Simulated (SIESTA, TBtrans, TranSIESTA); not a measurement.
# Transport through 11 atomic layers of ZnSe(001), Se-terminated, between Au(100) leads (relaxed at zero bias, lead layers held), part 2 of 4

Which level of theory is enough for the transmission of 11 atomic layers of ZnSe(001), Se-terminated, between Au(100) leads (relaxed at zero bias, lead layers held)? The current runs along the third cell vector; the first and last atoms are layers of the leads.

SIESTA 5.4.2, TranSIESTA 5.4.2 and TBtrans 5.4.2; PBE, numerical atomic orbitals (DZP), PseudoDojo norm-conserving files converted to PSML; other levels are named step by step (the session's first sound run).

So far. Step 2 (Relaxing the channel): The path lists 9 of the run's 10 geometries; the energy of the last one is missing from the table. From the first geometry to the last the energy changes by -0.712 eV. Step 3 (One principal layer of the lead): SIESTA lists orbital radii in bohr. The longest on the lead's atoms, 6.13 bohr, is 3.24 Å, so two such orbitals overlap up to 6.49 Å; the nearest atoms of layers two apart are 10.63 Å apart.

**4. The junction at zero bias**

This step: PBE, numerical atomic orbitals (DZP), PseudoDojo norm-conserving files converted to PSML; open system by non-equilibrium Green functions (TranSIESTA 5.4.2).

System of this step: 11 atomic layers of ZnSe(001), Se-terminated, between Au(100) leads as built, then relaxed. The cell holds 37 atoms: 26 Au, 6 Se and 5 Zn. Its edges and angles: a = 4.170 Å, b = 4.170 Å, c = 42.255 Å, α = 90.0°, β = 90.0°, γ = 90.0°. Regions: left electrode layer, 8 atoms (8 Au); scattering region, 21 atoms (10 Au, 6 Se and 5 Zn); right electrode layer, 8 atoms (8 Au). The structure's axis is c.

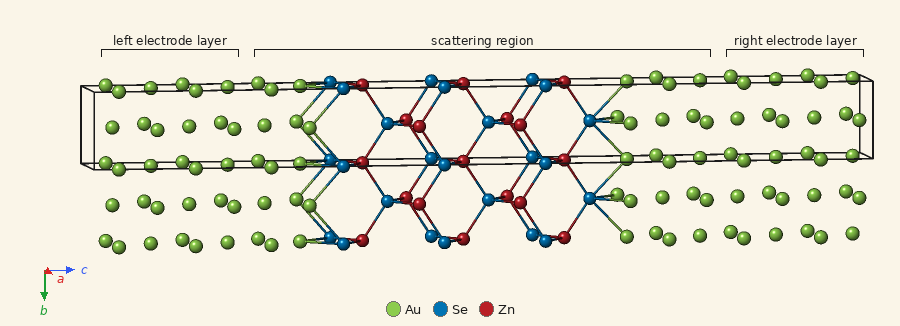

The cell of this step (gold green, selenium blue, zinc red). 1×2×1 cells are drawn. Some periodic images of atoms are drawn too.

The scattering region is made self-consistent with the leads attached; the density comes from a contour in the complex plane, and the charge is free to flow in or out.

The input, DEV.fdf:

```
SystemLabel DEV
NumberOfAtoms 37
NumberOfSpecies 3
%block ChemicalSpeciesLabel
  1 79 Au
  2 34 Se
  3 30 Zn
%endblock ChemicalSpeciesLabel
LatticeConstant 1.0 Ang
%block LatticeVectors
  4.170000 0.000000 0.000000
  0.000000 4.170000 0.000000
  0.000000 0.000000 42.254891
%endblock LatticeVectors
AtomicCoordinatesFormat Ang
%block AtomicCoordinatesAndAtomicSpecies
  0.000000 0.000000 1.042500 1
  2.085000 2.085000 1.042500 1
  2.085000 0.000000 3.127500 1
  0.000000 2.085000 3.127500 1
  0.000000 0.000000 5.212500 1
  2.085000 2.085000 5.212500 1
  2.085000 0.000000 7.297500 1
  0.000000 2.085000 7.297500 1
  -0.000000 0.000000 9.315194 1
  2.085000 2.085000 9.301234 1
  2.085000 0.000000 11.232670 1
  -0.000000 2.085000 11.389349 1
  -0.000000 0.000000 13.225969 2
  2.085000 -0.000000 14.611744 3
  2.085000 2.085000 15.974863 2
  -0.000000 2.085000 17.344929 3
  0.000000 -0.000000 18.711715 2
  2.085000 0.000000 20.085287 3
  2.085000 2.085000 21.456921 2
  0.000000 2.085000 22.825229 3
  0.000000 -0.000000 24.195214 2
  2.085000 -0.000000 25.562917 3
  2.085000 2.085000 26.950630 2
  2.085000 0.000000 28.956502 1
  0.000000 2.085000 28.802732 1
  -0.000000 0.000000 30.908016 1
  2.085000 2.085000 30.892232 1
  2.085000 0.000000 32.930048 1
  -0.000000 2.085000 32.933043 1
  0.000000 0.000000 34.957391 1
  2.085000 2.085000 34.957391 1
  2.085000 0.000000 37.042391 1
  0.000000 2.085000 37.042391 1
  0.000000 0.000000 39.127391 1
  2.085000 2.085000 39.127391 1
  2.085000 0.000000 41.212391 1
  0.000000 2.085000 41.212391 1
%endblock AtomicCoordinatesAndAtomicSpecies
XC.Functional GGA
XC.Authors PBE
PAO.BasisSize DZP
PAO.EnergyShift 0.01 Ry
PAO.SplitNorm 0.15
Mesh.Cutoff 300 Ry
ElectronicTemperature 300 K
Spin non-polarized
MaxSCFIterations 200
SCF.MustConverge true
SCF.DM.Tolerance 0.002
SCF.H.Tolerance 0.03 eV
TS.SCF.DM.Tolerance 0.0001
TS.SCF.H.Tolerance 2.205e-04 Ry
SCF.Mixer.Method Pulay
SCF.Mixer.Weight 0.05
SCF.Mixer.History 10
WriteMullikenPop 1
%block kgrid.MonkhorstPack
  6 0 0 0.0
  0 6 0 0.0
  0 0 2 0.0
%endblock kgrid.MonkhorstPack
%block TS.Elecs
  Left
  Right
%endblock TS.Elecs
%block TS.Elec.Left
  HS ELEC.TSHS
  DM-init bulk
  chemical-potential Left
  semi-inf-direction -A3
  electrode-position 1
  bulk true
  Eta 0.0001 eV
  Out-of-core true
  tbt.Out-of-core false
%endblock TS.Elec.Left
%block TS.Elec.Right
  HS ELEC.TSHS
  DM-init bulk
  chemical-potential Right
  semi-inf-direction +A3
  electrode-position end -1
  bulk true
  Eta 0.0001 eV
  Out-of-core true
  tbt.Out-of-core false
%endblock TS.Elec.Right
%block TS.ChemPots
  Left
  Right
%endblock TS.ChemPots
%block TS.ChemPot.Left
  mu V/2
  contour.eq
    begin
      C-Left
      T-Left
    end
%endblock TS.ChemPot.Left
%block TS.Contour.C-Left
  part circle
  from -150.0 eV + V/2 to -10 kT + V/2
  points 40
  method g-legendre
%endblock TS.Contour.C-Left
%block TS.Contour.T-Left
  part tail
  from prev to inf
  points 10
  method g-fermi
%endblock TS.Contour.T-Left
%block TS.ChemPot.Right
  mu -V/2
  contour.eq
    begin
      C-Right
      T-Right
    end
%endblock TS.ChemPot.Right
%block TS.Contour.C-Right
  part circle
  from -150.0 eV - V/2 to -10 kT - V/2
  points 40
  method g-legendre
%endblock TS.Contour.C-Right
%block TS.Contour.T-Right
  part tail
  from prev to inf
  points 10
  method g-fermi
%endblock TS.Contour.T-Right
TS.Elecs.Neglect.Principal true
TS.Contours.Eq.Pole 2.5 eV
%block TS.Contours.nEq
  neq
%endblock TS.Contours.nEq
%block TS.Contour.nEq.neq
  part line
  from -|V|/2 - 5 kT to |V|/2 + 5 kT
  delta 0.02 eV
  method mid-rule
%endblock TS.Contour.nEq.neq
Diag.ParallelOverK true
SaveElectrostaticPotential true
DM.UseSaveDM true
SolutionMethod transiesta
TS.Voltage 0 eV
TS.SCF.dQ.Converge false
TS.Contours.nEq.Eta 0.005 eV
```

Run with:

```bash
$ OMP_NUM_THREADS=1 mpirun -n 4 siesta DEV.fdf > dzp.scf0.out
```

Log:

```text
[set-up: chosen lines alone; mixer, timer, moment and ruler lines and repeats of a warning are left out throughout]
                           *  WELCOME TO SIESTA  *
reinit: Reading from file DEV.fdf
reinit: System Label: DEV
Semicore shell(s) with  8 electrons included in the valence for Au
Semicore shell(s) with 10 electrons included in the valence for Se
Semicore shell(s) with  8 electrons included in the valence for Zn
# WARNING: This information might be incomplete!
siesta: System type = bulk
initatomlists: Number of atoms, orbitals, and projectors:     37   697   848
redata: Spin configuration                          = none
redata: Mesh Cutoff                                 =   300.0000 Ry
redata: Max. number of SCF Iter                     =      200
Total number of electrons:   690.000000
siesta: k-grid: Number of k-points = 46
Electrode: Left has very few k-points in the semi-infinite direction, at least 20 is recommended.
ts: Voltage                                         =    0.0000 Volts
ts: Electronic temperature                          =  300.000000 K
ts: Solution method                                 =    BTD
ts:           >> Electrodes <<
ts: >> Left
ts:   Semi-infinite direction for electrode         = negative wrt. E3
ts:   Chemical shift                                =    0.000000 eV
ts:   Electronic temperature                        =  300.000000 K
ts:   Bulk H, S in electrode region                 =    T
ts: >> Right
ts:   Semi-infinite direction for electrode         = positive wrt. E3
ts:   Chemical shift                                =    0.000000 eV
ts:   Electronic temperature                        =  300.000000 K
ts:   Bulk H, S in electrode region                 =    T
ts:            >> Residual contour <<
ts:    Number of poles                              =   16
ts:          >> Equilibrium contour <<
 Left principal cell is perfect!
 Right principal cell is perfect!
Attempting to read DM, EDM from TSDE file... Failed...
Attempting to read DM from file... Failed...
transiesta: Initialization run using siesta
InitMesh: MESH = 48 x 48 x 450 = 1036800
InitMesh: Mesh cutoff (required, used) =   300.000   313.453 Ry
[...]
iscf     Eharris(eV)        E_KS(eV)     FreeEng(eV)     dDmax    Ef(eV) dHmax(eV)
   scf:    1  -152333.260444  -152784.494874  -152784.519991  1.943286  0.491240100.471661
   scf:    2  -139101.672714  -148570.378244  -148570.466025  1.830015  2.929426921.606956
   scf:    3  -153227.710049  -152908.815493  -152908.836655  1.839419  0.454300 55.171749
   scf:    4  -152934.899869  -152923.419091  -152923.443322  0.083268  0.300393 55.985117
   scf:    5  -152903.753361  -152922.383650  -152922.405205  0.074075  0.203941 61.284520
   scf:    6  -153020.002975  -152980.461103  -152980.482718  0.224527 -0.319014 48.874749
   scf:    7  -152165.835217  -152703.707339  -152703.748045  0.292784 -0.771550248.588324
   scf:    8  -153116.675983  -153014.402315  -153014.430759  0.225638 -1.299101 53.247062
   scf:    9  -153045.646438  -153036.574026  -153036.599568  0.219350 -1.987983  7.071800
   scf:   10  -153039.043959  -153038.036040  -153038.062223  0.064726 -2.165566  2.276344
   scf:   11  -153038.405579  -153038.364564  -153038.390825  0.055792 -2.252737  4.181533
   scf:   12  -153038.462939  -153038.427172  -153038.453209  0.009992 -2.252256  4.991147
   scf:   13  -153037.854630  -153038.243947  -153038.269322  0.025357 -2.304134  8.500157
   scf:   14  -153038.305426  -153038.288990  -153038.314678  0.012062 -2.302919  8.176786
   scf:   15  -153038.741086  -153038.584314  -153038.610207  0.012655 -2.276291  3.925018
   scf:   16  -153038.663637  -153038.627000  -153038.652990  0.005176 -2.280392  3.102235
   scf:   17  -153038.655658  -153038.641945  -153038.667942  0.003207 -2.283662  2.697211
   scf:   18  -153038.688741  -153038.681469  -153038.707625  0.010409 -2.283714  0.200691
   scf:   19  -153038.683323  -153038.682593  -153038.708742  0.002853 -2.292121  0.063338
   scf:   20  -153038.682720  -153038.682725  -153038.708897  0.001320 -2.297624  0.060267
   scf:   21  -153038.682809  -153038.682784  -153038.708943  0.000464 -2.297867  0.029595
SCF Convergence by DM+H criterion
max |DM_out - DM_in|         :     0.0004641042
max |H_out - H_in|      (eV) :     0.0295945959
SCF cycle converged after 21 iterations
[...]
*  WELCOME TO TRANSIESTA  *
[...]
transiesta: Initializing bulk DM in electrodes.
[...]
transiesta: Charge distribution, target =    690.00000
Total charge                  [Q]  :    690.01657
Device                        [D]  :    384.86947
Left                          [E1] :   150.85302
Left                 / device [C1] :     1.14068
Right                         [E2] :   150.85302
Right                / device [C2] :     1.15340
Other                         [O]  :      1.14698
Excess charge                [dQ]  :  1.65729E-02
ts-q:         D        E1        C1        E2        C2         dQ
ts-q:   385.340   150.853     1.481   150.853     1.457  0.113E+01
[...]
iscf     Eharris(eV)        E_KS(eV)     FreeEng(eV)     dDmax    Ef(eV) dHmax(eV)
ts-scf:    1  -172596.778164  -172591.339749  -172591.339749  0.243157 -2.297867 15.974446
[... further lines left out ...]
ts-q:   384.879   150.853     1.197   150.853     1.193  0.122E+00
ts-scf:    7  -172585.073488  -172584.417134  -172584.417134  0.019066 -2.297867  0.769410
ts-q:   384.841   150.853     1.117   150.853     1.135 -0.545E-01
ts-scf:    8  -172579.062762  -172581.815124  -172581.815124  0.034447 -2.297867  2.086850
ts-q:   384.879   150.853     1.175   150.853     1.177  0.839E-01
ts-scf:    9  -172585.899391  -172583.894258  -172583.894258  0.026733 -2.297867  0.202460
ts-q:   384.833   150.853     1.125   150.853     1.140 -0.492E-01
ts-scf:   10  -172580.673132  -172582.325789  -172582.325789  0.025489 -2.297867  1.634679
ts-q:   384.835   150.853     1.128   150.853     1.142 -0.419E-01
ts-scf:   11  -172582.526711  -172582.426420  -172582.426420  0.001208 -2.297867  1.537735
ts-q:   384.855   150.853     1.165   150.853     1.169  0.421E-01
ts-scf:   12  -172585.421978  -172583.932283  -172583.932283  0.012158 -2.297867  0.289839
ts-q:   384.861   150.853     1.170   150.853     1.173  0.567E-01
ts-scf:   13  -172584.330025  -172584.129441  -172584.129441  0.002235 -2.297867  0.102456
ts-q:   384.865   150.853     1.172   150.853     1.174  0.642E-01
ts-scf:   14  -172584.352917  -172584.240154  -172584.240154  0.001265 -2.297867  0.015332
ts-q:   384.865   150.853     1.172   150.853     1.174  0.635E-01
ts-scf:   15  -172584.217166  -172584.228774  -172584.228774  0.000258 -2.297867  0.012073
ts-q:   384.865   150.853     1.172   150.853     1.174  0.640E-01
ts-scf:   16  -172584.242471  -172584.235535  -172584.235535  0.000141 -2.297867  0.004054
ts-q:   384.865   150.853     1.172   150.853     1.174  0.641E-01
ts-scf:   17  -172584.227562  -172584.231536  -172584.231536  0.000206 -2.297867  0.001551
ts-q:   384.865   150.853     1.172   150.853     1.174  0.641E-01
ts-scf:   18  -172584.229230  -172584.230388  -172584.230388  0.000022 -2.297867  0.001344
SCF Convergence by DM+H criterion
max |DM_out - DM_in|         :     0.0000220516
max |H_out - H_in|      (eV) :     0.0013441695
     Q(TS) - Q(dev)          :     0.0640650212
SCF cycle converged after 18 iterations
[...]
siesta: E_KS(eV) =          -153038.6060
[...]
Max    2.147271    constrained
[...]
Max    2.147271    constrained
[...]
transiesta: Charge distribution, target =    690.00000
Total charge                  [Q]  :    690.06407
Device                        [D]  :    384.86527
Left                          [E1] :   150.85302
Left                 / device [C1] :     1.17187
Right                         [E2] :   150.85302
Right                / device [C2] :     1.17390
Other                         [O]  :      1.14698
Excess charge                [dQ]  :  6.40650E-02
[...]
siesta: Final energy (eV):
siesta:  Band Struct. =  -24202.374891
siesta:       Kinetic =   55513.593506
siesta:       Hartree =   89777.251387
siesta:         Edftu =       0.000000
siesta:       Eso     =       0.000000
siesta:    Ext. field =       0.000000
siesta:         Exch. =  -24002.000163
siesta:         Corr. =   -1435.591215
siesta:     Bulk bias =       0.000000
siesta:   Exch.-corr. =  -25437.591378
siesta:  Ion-electron = -239819.706476
siesta:       Ion-ion =  -33072.153082
siesta:       Ekinion =       0.000000
siesta: D3 dispersion =       0.000000
siesta:         Total = -153038.606044
ts:         E-dN  =       0.000000
ts:     Band Stru =  -14017.018911
ts:       Kinetic =   37046.904953
ts:      Ion-elec = -240898.642268
ts:         Total = -172584.230388
siesta:         Fermi =      -2.297867
[...]
WARNING: BASIS_ENTHALPY and BASIS_HARRIS_ENTHALPY files are deprecated. They will be removed in future releases.
[...]
Job completed
Job completed
```

The job ended after 11 min (4 MPI ranks of Arm Neoverse V1, shared host; peak memory 1.3 GiB).

This step gave:

```yaml
orbitals: 697
excess_charge_of_the_open_region: 0.0641 e
```

The open region is not held to a fixed charge; it ends 0.064 electron over neutrality, which can shift levels.

**5. T(E) at 0 V**

This step: PBE, numerical atomic orbitals (DZP), PseudoDojo norm-conserving files converted to PSML; open system by non-equilibrium Green functions (TBtrans 5.4.2).

T(E) comes from the Green function of the saved Hamiltonian with both leads attached, energy by energy.

The input, TBT.fdf:

```
TS.Voltage 0 eV
%block TBT.k
  12 0 0 0.0
  0 12 0 0.0
  0 0 1 0.0
%endblock TBT.k
%block TBT.Contour.line
  from -0.62 eV to 0.62 eV
  delta 0.04 eV
  method mid-rule
%endblock TBT.Contour.line
TBT.T.Bulk true
TBT.DOS.Gf true
TBT.T.Eig 0
TBT.Elecs.Eta 0.0001 eV
%include DEV.fdf
```

Run with:

```bash
$ OMP_NUM_THREADS=1 mpirun -n 4 tbtrans TBT.fdf > dzp.tbt0.out
```

Log:

```text
[set-up: chosen lines alone; mixer, timer, moment and ruler lines and repeats of a warning are left out throughout]
                           *  WELCOME TO TBtrans  *
reinit: Reading from file TBT.fdf
reinit: System Label: DEV
tbt: Number of transport k-points = 74
tbt: Electronic temperature (reference)             =  300.0000 K
tbt: No applied bias
tbt:           >> Electrodes <<
tbt: >> Left
tbt:   Chemical shift                               =    0.000000 eV
tbt:   Electronic temperature                       =  300.000000 K
tbt:   Electrode self-energy imaginary Eta          =  0.1000E-03 eV
tbt: >> Right
tbt:   Chemical shift                               =    0.000000 eV
tbt:   Electronic temperature                       =  300.000000 K
tbt:   Electrode self-energy imaginary Eta          =  0.1000E-03 eV
ts:              >> TBtrans contour <<
 Left principal cell is perfect!
 Right principal cell is perfect!
Region (21): [A]-device
  [ 9 -- 29 ]
  [ 1 -- 8 ]
  [ 9 -- 14 ]
  [ 30 -- 37 ]
  [ 23 -- 29 ]
Region (5): [TRI] device region
tbt: [memory] sum of electrode and sparse: 9.847 MB
tbt: Estimated file size of DEV.TBT.nc: 6.135 MB
[...]
Currents (ensure entire Fermi function window):
Left -> Right, V [V] / I [A]:  0.00000     V /  0.00000     A
Left -> Right, V [V] / P [W]:  0.00000     V /  0.00000     W
```

Wall time 4.2 min (4 MPI ranks); peak memory 0.22 GiB.

Numbers from this step:

```
transmission at the Fermi level : 0.003830
open channels of the lead       : 1.923
conductance                     : 0.003847 G₀
conductance per area            : 1.71e12 S/m²
thermopower                     : -4.237 μV/K
```

One spin. Table of transmission by energy, zero at the Fermi level:

```
energy (eV)  transmission
     -0.600       0.00762
     -0.480       0.00422
     -0.360       0.00566
     -0.320       0.00407
     -0.200       0.00367
     -0.080       0.00370
      0.000       0.00383
      0.080       0.00405
      0.200       0.00458
      0.320       0.00540
      0.480       0.00725
      0.600       0.00964
```

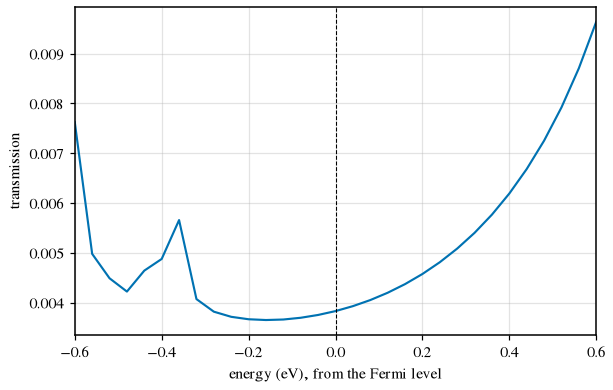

Transmission against energy.

At the mean Fermi level; k in fractions of b1, b2. Transmission by k, the first 40 of 74 rows:

```csv
k1,k2,weight,t
-0.4167,0,0.01389,0.007379
-0.3333,0,0.01389,0.005698
-0.25,0,0.01389,0.006102
-0.1667,0,0.01389,0.002452
-0.08333,0,0.01389,0.03565
0,0,0.006944,0.237
0.5,0,0.006944,0.009233
-0.4167,0.08333,0.01389,0.001907
-0.3333,0.08333,0.01389,0.001496
-0.25,0.08333,0.01389,0.001886
-0.1667,0.08333,0.01389,4.60e-4
-0.08333,0.08333,0.01389,0.00326
0,0.08333,0.01389,0.03569
0.08333,0.08333,0.01389,0.00326
0.1667,0.08333,0.01389,4.60e-4
0.25,0.08333,0.01389,0.001886
0.3333,0.08333,0.01389,0.001496
0.4167,0.08333,0.01389,0.001907
0.5,0.08333,0.01389,0.002106
-0.4167,0.1667,0.01389,3.71e-6
-0.3333,0.1667,0.01389,1.55e-5
-0.25,0.1667,0.01389,3.43e-5
-0.1667,0.1667,0.01389,2.67e-5
-0.08333,0.1667,0.01389,4.62e-4
0,0.1667,0.01389,0.002596
0.08333,0.1667,0.01389,4.62e-4
0.1667,0.1667,0.01389,2.67e-5
0.25,0.1667,0.01389,3.43e-5
0.3333,0.1667,0.01389,1.55e-5
0.4167,0.1667,0.01389,3.71e-6
0.5,0.1667,0.01389,7.35e-7
-0.4167,0.25,0.01389,2.10e-5
-0.3333,0.25,0.01389,9.31e-6
-0.25,0.25,0.01389,7.06e-8
-0.1667,0.25,0.01389,3.28e-5
-0.08333,0.25,0.01389,0.001747
0,0.25,0.01389,0.005682
0.08333,0.25,0.01389,0.001747
0.1667,0.25,0.01389,3.28e-5
0.25,0.25,0.01389,7.06e-8
```

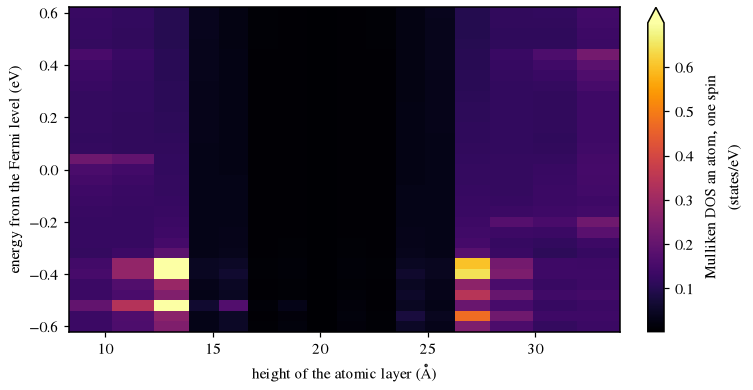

Mulliken DOS an atom, one spin over height of the atomic layer and energy from the Fermi level.

One spin. The open channels of the lead by energy, zero at the Fermi level:

| energy (eV) | open channels of the lead |
| --- | --- |
| -0.600 | 1.70 |
| -0.520 | 1.76 |
| -0.440 | 1.78 |
| -0.400 | 1.78 |
| -0.320 | 1.76 |
| -0.240 | 1.81 |
| -0.160 | 1.81 |
| -0.120 | 1.87 |
| -0.040 | 1.92 |
| 0.000 | 1.92 |
| 0.040 | 1.92 |
| 0.120 | 1.87 |
| 0.160 | 1.92 |
| 0.240 | 1.92 |
| 0.320 | 1.98 |
| 0.400 | 1.98 |
| 0.440 | 1.98 |
| 0.520 | 1.92 |
| 0.600 | 1.98 |

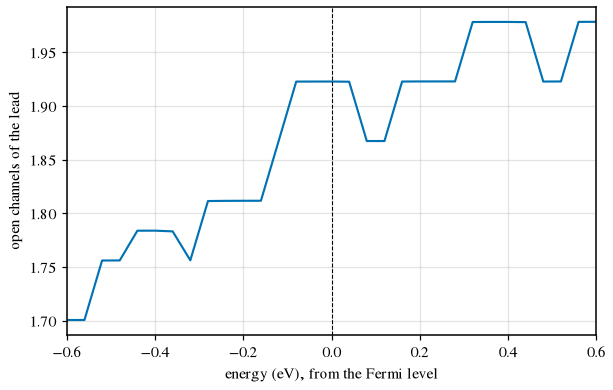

Open channels of the lead, plotted against energy.

One spin; device region. Density of states, device against energy, zero at the Fermi level; read off at these points:

```csv
energy (eV),"density of states, device (states/eV)"
-0.600,2.12
-0.520,3.44
-0.400,3.53
-0.320,1.77
-0.240,1.82
-0.200,2.01
-0.120,1.70
-0.040,1.74
0.000,1.78
0.040,1.98
0.120,1.58
0.240,1.58
0.320,1.63
0.400,1.78
0.440,1.96
0.520,1.56
0.600,1.60
```

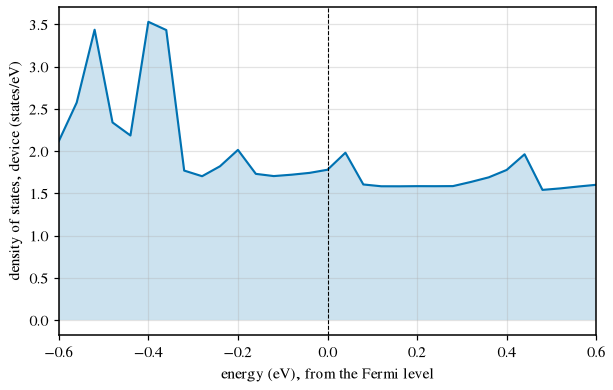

Density of states, device, plotted against energy.

The conductance is 0.00385 G0. The thermopower is negative, since T(E) rises through the Fermi level. A single transverse k-point gives 43 % of T at the Fermi level, so the value hangs on the mesh. By hand: With G0 = 2e²/h = 77.48 µS, G = 0.00385 × 77.48 µS = 0.298 µS, a resistance of 3.35 MΩ a cell. Mott's formula S = −(π²k²T/3e) d ln T/dE has the factor 7.33 µV/K × eV at 300 K; T(−0.05 eV) = 0.003739 and T(+0.05 eV) = 0.003960 give a slope of 0.575 per eV and S ≈ -4.22 µV/K, against -4.24 from the full integral. Per area that is a resistance of 0.583 Ω µm². The largest transmission lies at normal incidence, 0.24.

(Continued in part 3 of 4.)

[Logs are printed without paths, hosts, clocks, repeated set-up lines and the standing remarks that a program may print on its own settings, such as how far it seeks lower states.]

[Hosts, paths, dates, database ids (printed as entryN), source tags and the programs' standing remarks are cut or masked in the printed files.]

[The hand estimate by Mott's formula is printed only where it lies within 25 % of the full integral.]
